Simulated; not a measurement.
**Pt: geometry relaxation**

Pt (Fm-3m, 1 atom in the cell), computed with DFT, PBE, PAW with the program's default frozen-core files, scalar-relativistic, no spin polarisation.

The structure was built on a prototype by a generator; it need not be a known phase. It belongs to a series of runs on one base structure; here: bulk cell relaxed.

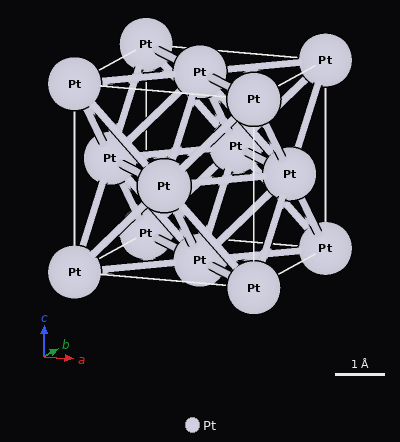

Figure 1. The structure as given in the input (ball-and-stick view of the cell 4 times as large as that of the calculation, set on its symmetry axes, seen slightly off an axis).

**Input file**
```yaml
crystal:
  lattice:
    - [0.0, 1.9857740511, 1.9857740511]
    - [1.9857740511, 0.0, 1.9857740511]
    - [1.9857740511, 1.9857740511, 0.0]
  atoms:
    - { symbol: Pt, position: [0.0, 0.0, 0.0] }
kpoints:
  mp_grid: { grid: [19, 19, 19] }
scf:
  occupations: { method: fermi_dirac, width: 0.08 }
hamiltonian:
  xc: pbe
  pseudopotentials: { kind: paw }
output:
  forces: true
  stress: true
relax:
  f_tol: 0.005
  max_steps: 40
  cell: {}
```

Run on 1 thread of Intel Xeon (Granite Rapids), 64 GiB of memory available, shared host.

Launched with:
```bash
dft run input.yaml --threads 1 --pin off --max-ram 3584MiB --backend cpu --events-out ev --progress --plain --runs-dir out
```

**Output**
```
Engine: dft, x86_64-unknown-linux-gnu
Pseudopotentials: kind: paw
Pseudopotential: Pt, paw, valence charge 18, recommended cutoff 420 eV (normal), Pt.paw
Functional definition: PBE
  parameter kappa = 0.804
  parameter beta = 0.06672455060314922
  exchange = pbe_x(kappa = kappa, mu = beta*pi^2/3)
  correlation = pbe_c(beta = beta)
Crystal: 1 atoms, lattice volume = 15.661 Å³
Basis set: ecut = 420 eV, 331 PW (Γ), exchange–correlation on 40×40×40 points (8 copies of the dense FFT grid, shifted against one another)
Bands: 13, of which v1, the nominal top of the filled ones, is band 9 counted from 1 (8 counted from 0)
Symmetry: 48 space group operations
Space group: Fm-3m (ITA 225), of the structure as read, at distance tolerance 2.5e-5 Å
k-points: 220 of 6859
Non-local potential: Pt, projectors of the file, l = 0: 3, l = 1: 2, l = 2: 2, l = 3: 1
PAW form: soft (Blöchl's): semilocal exchange-correlation on the pseudo side does not see the compensation charge
PAW one-centre angular grid: Pt, 590 points (default); XC on 64 Gauss nodes
Initial density: superposition of atomic densities (neutral atoms: chi_scale 0, normalization atom), corrected by the library's trained network
Initial wavefunctions: pseudopotential atomic-orbital guess
Functional: x = pbe(κ = 0.804, μ = 0.2195149727645171), c = pbe(β = 0.06672455060314922)
SCF iter   1: F=—  HF=-12523.035257 eV  |F-HF|=—  |Δ(HF+E_count)|=         —  Δρ=3.35e-3  dr2=2.86e-4  ethr=1.77e-3  ⟨swp⟩=5.0  Hψ=15626  notcnv=0
preconditioner: auto → none  [metal: Δε(μ)=0.007 eV  Ē_g=13.819 eV  σ=0.080 eV  W_gap=0.02  n_scr=8 (ndim 8)  ℏωp=29.7 eV  f_vac=0.000  D(μ)=1.92/eV (n_scr^D=26)  sad-step TF]
SCF iter   2: F=—  HF=-12523.035731 eV  |F-HF|=—  |Δ(HF+E_count)|=   4.74e-4  Δρ=1.85e-3  dr2=9.30e-5  ethr=1.59e-6  ⟨swp⟩=2.5  Hψ=6130  notcnv=0
SCF iter   3: F=—  HF=-12523.035899 eV  |F-HF|=—  |Δ(HF+E_count)|=   1.68e-4  Δρ=1.48e-4  dr2=2.20e-6  ethr=5.17e-7  ⟨swp⟩=2.0  Hψ=3960  notcnv=0
SCF iter   4: F=—  HF=-12523.035899 eV  |F-HF|=—  |Δ(HF+E_count)|=   2.12e-7  Δρ=5.53e-5  dr2=1.55e-7  ethr=1.22e-8  ⟨swp⟩=2.0  Hψ=3904  notcnv=0
iter 5 did not close the SCF: its close was put off for the readings that it lacked (scf_convergence_deferred on its scf_iter line)
SCF iter   5: F=-12523.035899 eV  HF=-12523.035899 eV  |F-HF|=1.67e-8  |Δ(HF+E_count)|=   7.12e-8  Δρ=2.31e-5  dr2=5.22e-8  ethr=8.60e-10  ⟨swp⟩=2.0  Hψ=4890  notcnv=0
SCF iter   6: F=-12523.035899 eV  HF=-12523.035899 eV  |F-HF|=3.23e-9  |Δ(HF+E_count)|=  4.09e-10  Δρ=9.16e-6  dr2=8.40e-9  ethr=2.90e-10  ⟨swp⟩=2.0  Hψ=8611  notcnv=0
SCF 1 converged in 6 iterations: F = -12523.035899 eV  dr2 = 8.40e-9
  greatest PAW one-centre occupation: 1.000 electrons in one spin orbital (limit 2), on the Pt atom at site 0 (counted from 0), in its partial waves of l = 0
relax step   1: F+E_penalty+E_count = -12523.03589871 eV  Δ(F+E_penalty+E_count) = +0.000e0 eV  max|allowed force component| = 0.000e0 eV/Å  Δτ_max = 0.0000 Å  P = -0.081 GPa  Ω = 15.661 Å³  (6 SCF iters, dr2 threshold 1.00e-7 eV, accepted)
Crystal: 1 atoms, lattice volume = 15.646 Å³
Initial density: handed on by an earlier stage of this run
Initial wavefunctions: those handed on with the density
iter 1 solved again at ethr=1.78e-9 eV; its pass at ethr=3.10e-3 eV (dr2=3.21e-7 eV) is discarded
SCF iter   1: F=—  HF=-12523.035902 eV  |F-HF|=—  |Δ(HF+E_count)|=         —  Δρ=6.17e-5  dr2=3.98e-7  ethr=1.78e-9  ⟨swp⟩=2.0  Hψ=18267  notcnv=0
preconditioner: auto → none  [metal: Δε(μ)=0.008 eV  Ē_g=13.831 eV  σ=0.080 eV  W_gap=0.02  n_scr=8 (ndim 8)  ℏωp=29.7 eV  f_vac=0.000  D(μ)=1.92/eV (n_scr^D=26)]
SCF iter   2: F=—  HF=-12523.035902 eV  |F-HF|=—  |Δ(HF+E_count)|=   3.42e-7  Δρ=3.03e-5  dr2=4.86e-8  ethr=1.78e-9  ⟨swp⟩=2.0  Hψ=3951  notcnv=0
SCF iter   3: F=-12523.035902 eV  HF=-12523.035902 eV  |F-HF|=1.30e-9  |Δ(HF+E_count)|=   1.45e-9  Δρ=1.19e-5  dr2=8.31e-9  ethr=9.06e-11  ⟨swp⟩=4.0  Hψ=8730  notcnv=0
SCF 2 converged in 3 iterations: F = -12523.035902 eV  dr2 = 8.31e-9
relax step   2: F+E_penalty+E_count = -12523.03590204 eV  Δ(F+E_penalty+E_count) = -3.324e-6 eV  max|allowed force component| = 0.000e0 eV/Å  Δτ_max = 0.0000 Å  P = +0.150 GPa  Ω = 15.646 Å³  energy of the carried Pulay correction = +6.495e-6 eV  (3 SCF iters, dr2 threshold 1.63e-8 eV, rejected (line search))
Crystal: 1 atoms, lattice volume = 15.656 Å³
iter 1 solved again at ethr=6.09e-10 eV; its pass at ethr=3.10e-3 eV (dr2=1.10e-7 eV) is discarded
SCF iter   1: F=—  HF=-12523.035903 eV  |F-HF|=—  |Δ(HF+E_count)|=         —  Δρ=3.41e-5  dr2=1.51e-7  ethr=6.09e-10  ⟨swp⟩=2.0  Hψ=18263  notcnv=0
preconditioner: auto → none  [metal: Δε(μ)=0.008 eV  Ē_g=13.824 eV  σ=0.080 eV  W_gap=0.02  n_scr=8 (ndim 8)  ℏωp=29.7 eV  f_vac=0.000  D(μ)=1.92/eV (n_scr^D=26)]
SCF iter   2: F=—  HF=-12523.035902 eV  |F-HF|=—  |Δ(HF+E_count)|=   3.18e-7  Δρ=1.49e-5  dr2=1.27e-8  ethr=6.09e-10  ⟨swp⟩=2.0  Hψ=4016  notcnv=0
SCF iter   3: F=—  HF=-12523.035902 eV  |F-HF|=—  |Δ(HF+E_count)|=   1.81e-9  Δρ=6.35e-6  dr2=2.29e-9  ethr=7.05e-11  ⟨swp⟩=2.6  Hψ=5076  notcnv=0
SCF iter   4: F=—  HF=-12523.035902 eV  |F-HF|=—  |Δ(HF+E_count)|=  1.07e-10  Δρ=2.66e-6  dr2=3.96e-10  ethr=1.27e-11  ⟨swp⟩=1.0  Hψ=2860  notcnv=0
SCF iter   5: F=—  HF=-12523.035902 eV  |F-HF|=—  |Δ(HF+E_count)|=  1.64e-11  Δρ=5.38e-7  dr2=1.63e-11  ethr=2.20e-12  ⟨swp⟩=1.0  Hψ=2860  notcnv=0
SCF iter   6: F=-12523.035902 eV  HF=-12523.035902 eV  |F-HF|=3.64e-12  |Δ(HF+E_count)|=    0.00e0  Δρ=5.23e-8  dr2=1.47e-13  ethr=1.00e-12  ⟨swp⟩=4.0  Hψ=9856  notcnv=0
SCF 3 converged in 6 iterations: F = -12523.035902 eV  dr2 = 1.47e-13
relax step   3: F+E_penalty+E_count = -12523.03590227 eV  Δ(F+E_penalty+E_count) = -3.558e-6 eV  max|allowed force component| = 0.000e0 eV/Å  Δτ_max = 0.0000 Å  P = -0.000 GPa  Ω = 15.656 Å³  energy of the carried Pulay correction = +2.269e-6 eV  (6 SCF iters, accepted)
Initial wavefunctions: pseudopotential atomic-orbital guess (no wavefunctions were taken with the density)
iter 1 solved again at ethr=6.60e-9 eV; its pass at ethr=3.10e-3 eV (dr2=1.19e-6 eV) is discarded
SCF iter   1: F=—  HF=-12523.035898 eV  |F-HF|=—  |Δ(HF+E_count)|=         —  Δρ=1.84e-6  dr2=1.03e-10  ethr=6.60e-9  ⟨swp⟩=3.0  Hψ=23336  notcnv=0
SCF iter   2: F=—  HF=-12523.035898 eV  |F-HF|=—  |Δ(HF+E_count)|=   2.80e-7  Δρ=8.67e-7  dr2=2.61e-11  ethr=1.00e-12  ⟨swp⟩=2.2  Hψ=4990  notcnv=0
SCF iter   3: F=-12523.035898 eV  HF=-12523.035898 eV  |F-HF|=5.46e-12  |Δ(HF+E_count)|=    0.00e0  Δρ=3.47e-7  dr2=3.33e-12  ethr=1.00e-12  ⟨swp⟩=5.0  Hψ=10727  notcnv=0
SCF 4 converged in 3 iterations: F = -12523.035898 eV  dr2 = 3.33e-12
relax step   4: F+E_penalty+E_count = -12523.03589794 eV  Δ(F+E_penalty+E_count) = +4.334e-6 eV  max|allowed force component| = 0.000e0 eV/Å  Δτ_max = 0.0000 Å  P = +0.000 GPa  Ω = 15.656 Å³  stress off target by 3.87e-4 GPa  SCF on the basis re-selected at this cell (its energy is not comparable with the rows above)  (3 SCF iters)
```

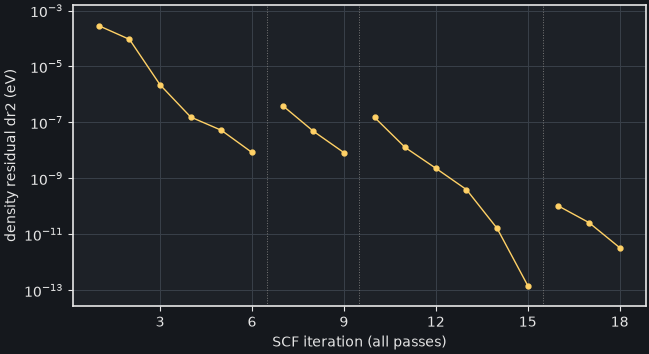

Figure 2. Convergence of the self-consistent field: density residual dr2 against the SCF iteration. The dotted lines part the SCF passes of the relaxation: geometry steps, rejected trials and re-solves on a re-selected basis. The passes take 6, 3, 6 and 3 iterations.

```
basis re-selected at this cell: Δ(F+E_penalty+E_count) = +4.334e-6 eV, ΔP = +0.000 GPa vs the last step (what re-selecting the basis moved, of the pressure what is left beyond the Pulay correction that the steps carried, after the strain that the cell walked since its last selection, with what the two solves' SCF thresholds leave and, on support functions, any second-order correction that the steps lacked; it is no measure of the basis error at this ecutwfc). This SCF's stress stands 3.87e-4 GPa from its target on what of the cell is left free (relax.cell.stress_tol is 5.00e-2 GPa) and its largest allowed force component is 0.00e0 eV/Å (relax.f_tol is 5.00e-3 eV/Å): within both
SCF converged after 3 iterations
Free energy (F): -12523.035898 eV
Harris-Foulkes:  -12523.035898 eV  (|F-HF|=5.46e-12)
Internal energy: -12522.997073 eV  (E = F + TS)
E sigma→0 (E₀):  -12523.016486 eV
Entropy (-TS):   -0.038824 eV (-38.824 meV/atom)
Fermi energy:    22.258301 eV
--- Per-component energies (eV) ---
  E_band       = -145.680441
  E_kinetic    = 636.987515
  E_local      = -1510.468768  (includes V_loc(G=0)·N_el)
  E_nonlocal   = 199.812445
  E_hartree    = 559.430262
  E_xc         = -261.589553
  E_vxc        = -302.585960  (∫ρ·V_xc dr)
  E_paw        = -9453.895267  (= ΣΔE_a)
  E_vpaw       = -288.286352  (= ΣTr[D̂ρ^β])
  E_aug_tail   = 0.000203  (compensation charges beyond the density's cutoff)
  E_ewald      = -2693.273911
  E_smearing   = -0.038824  (= −TS)
  E_closure    = 0.000000  (closes the sum)
  Σ components = -12523.035898   (vs F -12523.035898, Δ=0.00e0)
--- Forces (eV/Å), atoms counted from 1 ---
  atom   1  Pt     0.00000000    -0.00000000    -0.00000000
  max |Σ_I F_I| component: 7.23e-31 eV/Å
--- Stress (GPa, compression-positive) ---
        0.000387      -0.000000      -0.000000
       -0.000000       0.000387      -0.000000
       -0.000000      -0.000000       0.000387
  P = ⅓ Tr σ = 0.0004 GPa (0.004 kbar)
--- Relaxed structure (3 steps of the walk, 2 accepted, 1 SCFs on fresh bases) ---
  F+E_penalty+E_count = -12523.03589794 eV   max|allowed force component| = 0.000e0 eV/Å   (the final SCF, on the basis selected at the relaxed cell)
  cell:  # Å, volume = 15.6559 Å³
    - [-1.0190744065791179e-34, 1.9855579641690424, 1.9855579641690424]
    - [1.9855579641690424, -1.273843008223897e-35, 1.9855579641690424]
    - [1.9855579641690424, 1.9855579641690424, -1.273843008223897e-35]
  atoms:
    - { symbol: Pt, position: [0.0, 0.0, 0.0] }
```

**Trajectory as extended XYZ (Å, eV, eV/Å), 4 frames, from step=1 to step=4**
```
1
Lattice="0.0000 1.9858 1.9858 1.9858 0.0000 1.9858 1.9858 1.9858 0.0000" Properties=species:S:1:pos:R:3:forces:R:3 step=1 energy=-12523.03590 pressure_GPa=-0.08
Pt    0.0000    0.0000    0.0000    0.0000   0.0000   0.0000
1
Lattice="0.0000 1.9852 1.9852 1.9852 0.0000 1.9852 1.9852 1.9852 0.0000" Properties=species:S:1:pos:R:3:forces:R:3 step=2 energy=-12523.03590 pressure_GPa=0.15 accepted=F
Pt    0.0000    0.0000    0.0000    0.0000   0.0000   0.0000
1
Lattice="0.0000 1.9856 1.9856 1.9856 0.0000 1.9856 1.9856 1.9856 0.0000" Properties=species:S:1:pos:R:3:forces:R:3 step=3 energy=-12523.03590 pressure_GPa=-0.00
Pt    0.0000    0.0000    0.0000    0.0000   0.0000   0.0000
1
Lattice="0.0000 1.9856 1.9856 1.9856 0.0000 1.9856 1.9856 1.9856 0.0000" Properties=species:S:1:pos:R:3:forces:R:3 step=4 energy=-12523.03590 pressure_GPa=0.00
Pt    0.0000    0.0000    0.0000    0.0000   0.0000   0.0000
```

**Key numbers**

| quantity | value |
| --- | --- |
| outcome | converged |
| space group (tolerance 0.01 Å) | Fm-3m (225) |
| electrons treated | 18 |
| free energy | −12523.0359 eV |
| Fermi energy | 22.258 eV |
| pressure | 0.00 GPa |
| final volume | 15.66 Å³ |
| largest force (length of the vector) at the end | under 0.001 eV/Å |
| final cell | a = 2.808 Å, b = 2.808 Å, c = 2.808 Å, α = 60.00°, β = 60.00°, γ = 60.00° |
| wall time | 6.5 s |
| peak memory | 0.35 GiB |

**Notes**

Spin–orbit coupling is left out, which matters for Pt.
